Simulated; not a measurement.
## Electronic structure of C$_{5}$H$_{8}$CuNS (charge +1, doublet) in real space

The calculation's input:

```
crystal:
  periodic: [false, false, false]
  atoms:
    - {symbol: Cu, position_ang: [1.111177, -1.208188, -2.073900]}
    - {symbol: S, position_ang: [0.874003, -0.952119, 0.134050]}
    - {symbol: C, position_ang: [-0.921369, -1.022383, 0.619397]}
    - {symbol: C, position_ang: [-1.157426, 0.248972, 1.437959]}
    - {symbol: C, position_ang: [-0.326658, 1.368052, 0.797550]}
    - {symbol: C, position_ang: [1.092886, 0.826745, 0.619904]}
    - {symbol: H, position_ang: [-1.078704, -1.972163, 1.167704]}
    - {symbol: H, position_ang: [-1.508748, -1.051286, -0.322724]}
    - {symbol: H, position_ang: [-2.240511, 0.487330, 1.450208]}
    - {symbol: H, position_ang: [-0.847520, 0.083163, 2.491198]}
    - {symbol: H, position_ang: [-0.751525, 1.658594, -0.186492]}
    - {symbol: H, position_ang: [-0.300483, 2.280170, 1.428081]}
    - {symbol: H, position_ang: [1.708610, 1.330295, -0.151741]}
    - {symbol: H, position_ang: [1.671309, 0.800244, 1.567416]}
    - {symbol: C, position_ang: [1.345536, -1.453344, -3.898250]}
    - {symbol: N, position_ang: [1.329435, -1.424072, -5.080360]}
basis:
  gaussian: {orbitals: def2-TZVP, initial_orbitals: start.molden}
total_charge: 1
magnetization: {spin_polarized: true, initial_magnetization: 1}
hamiltonian: {xc: pbe0, dispersion: d4}
scf: {omitted_lower_state_checks: [starts]}
output: {orbitals: {seedname: orbitals}}
```

Launched as:

```sh
dft run in.yaml --threads 4 --pin off --events-out ev --progress --plain --max-ram 4787MiB
```

Geometry: PBE-D4/def2-SVP.

All numbers below come from UKS PBE0-D4/def2-TZVP.

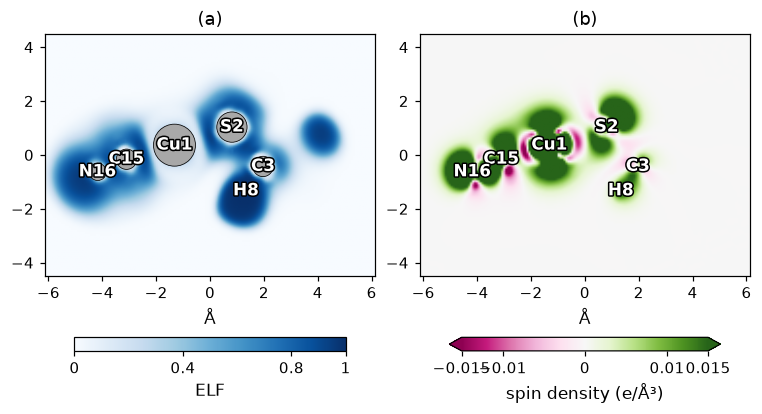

Figure 1. (a) ELF; (b) spin density (α minus β) on the plane of atoms Cu1, S2 and C3. Grey discs cover the atomic cores in the ELF map.

Question: Describe what can be read from this map.

Answer: Atoms in the plane: Cu, S, C, H and N. C–N (1.18 Å): the ELF peaks at about 0.85 between the atoms: a multiple bond. C–Cu (1.86 Å): the ELF peaks at about 0.90 in the valence shell of C, 0.6 Å from its nucleus, and is about 0.35 at the midpoint. C–S (1.86 Å): the ELF peaks at about 0.90 between the atoms (a covalent bond). Cu–S (2.24 Å): the ELF peaks at about 0.95 between the atoms. C–H (1.11 Å): the ELF climbs to about 1 towards the hydrogen, as it does in any bond to H: an ordinary covalent bond to hydrogen. The ELF also peaks beside N16, away from the bonds: non-bonding electrons, paired or unpaired. The unpaired spin (1 electron) lies mostly on Cu1 (about 0.6), N16 (about 0.1), S2 (about 0.1) and C15 (about 0.1), in electrons by Hirshfeld's partition.

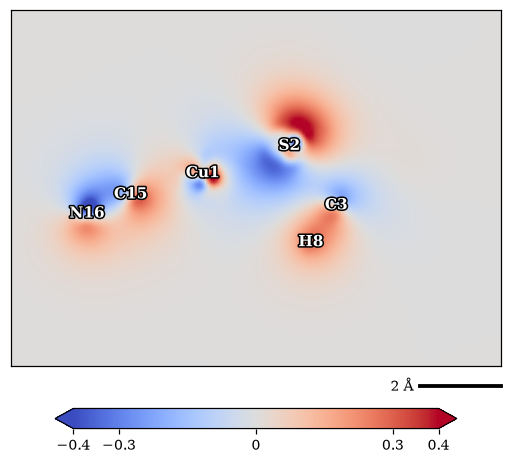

Figure 2. One frontier orbital on the plane of atoms Cu1, S2 and C3 (values in Å⁻³ᐟ²; the overall sign is arbitrary).

Question: Which orbital is it: HOMO (α) or LUMO (α)?

Answer: The HOMO (α), at −13.26 eV. Its weight (Hirshfeld) is mainly on S2 (about 45 %), N16 (about 15 %), C15 (about 10 %) and Cu1 (about 5 %).

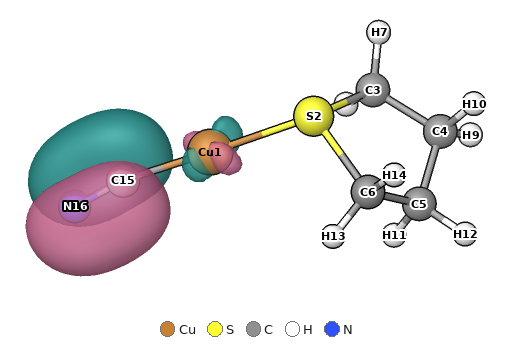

Figure 3. The HOMO−1 (α) at ±0.1 Å⁻³ᐟ² (teal and pink are the two phases), seen at an oblique angle.

Question: Describe this orbital and give its energy.

Answer: By Hirshfeld shares it lies mainly on N16 (about 50 %), C15 (about 40 %) and Cu1 (about 5 %); π-bonding across N16–C15. Its energy is −13.35 eV.

Run time: the PBE0-D4/def2-TZVP single point behind this (16 atoms in its input) took 97 s on 4 threads of Arm Neoverse V2. The host was shared, and the program was a development build.
